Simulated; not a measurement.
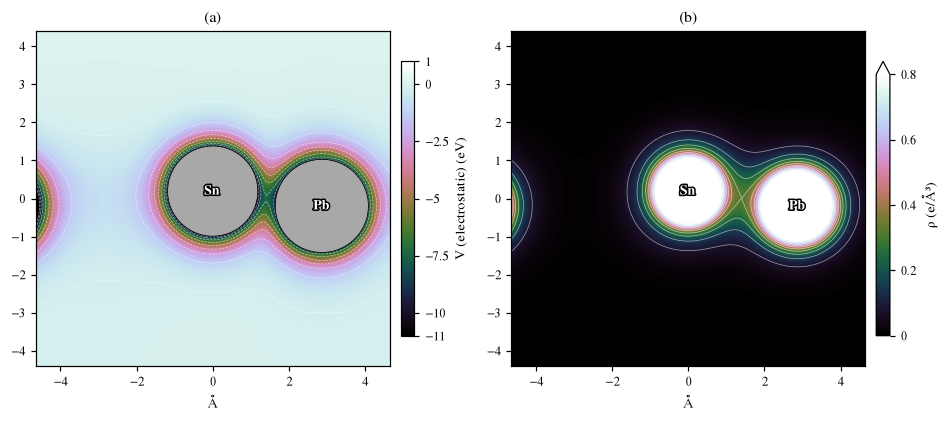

Figure. SnPb (slab). (a) electrostatic potential (local pseudopotential plus Hartree) felt by an electron; (b) valence pseudo-density on the (110) plane of the calculation cell, a cut from vacuum to vacuum. Grey discs cover the atomic cores in the potential map.

Not relaxed (largest force 0.7 eV/Å).

These are results of an electronic-structure code, DFT PBE+D3(BJ), scalar-relativistic, plane waves, PAW, not measurements.

Core electrons are frozen (PAW), and the valence fields are smoothed inside the atomic spheres.

Input file:

```
crystal:
  lattice:
    - [4.965, 0.0, 0.0]
    - [-2.4825, 4.2998161298, 0.0]
    - [0.0, 0.0, 28.0]
  atoms:
    - { symbol: Sn, position: [0.3333333333, 0.6666666667, 0.5069464286] }
    - { symbol: Pb, position: [0.6666666667, 0.3333333333, 0.4930535714] }
  periodic: [true, true, false]
basis:
  ecutwfc: 420
kpoints:
  mp_grid: { grid: [12, 12, 1] }
hamiltonian:
  xc: pbe
  dispersion: d3bj
scf:
  occupations: { method: gaussian, width: 0.1 }
output:
  forces: true
  stress: true
  eigenvalues: true
  write_density: true
  write_potential: true
  elf: true
  volumetric_format: npy
```

Run with:

```sh
dft run input.yaml --threads 1 --pin off --max-ram 3072MiB --backend cpu --events-out ev --progress --plain --runs-dir out
```

> Describe what can be read from this map.

The plane passes through Sn and Pb nuclei.
Sn–Pb (2.89 Å): the density is about 0.32 e/Å³ at the midpoint.
The density dies away to nearly zero in the vacuum.
Outside the cores the potential energy rises away from the atoms and is highest in the vacuum; its zero is arbitrary.

> Does the calculation give a band gap?

It is gapless in this calculation (a metal or semimetal).

Run time: the PBE+D3(BJ) single point behind this (2 atoms in its input) took 35 s of wall time on one thread of Intel Xeon Platinum 8488C (Sapphire Rapids), with a peak memory of 0.81 GiB. The host was shared, and the program was a development build.
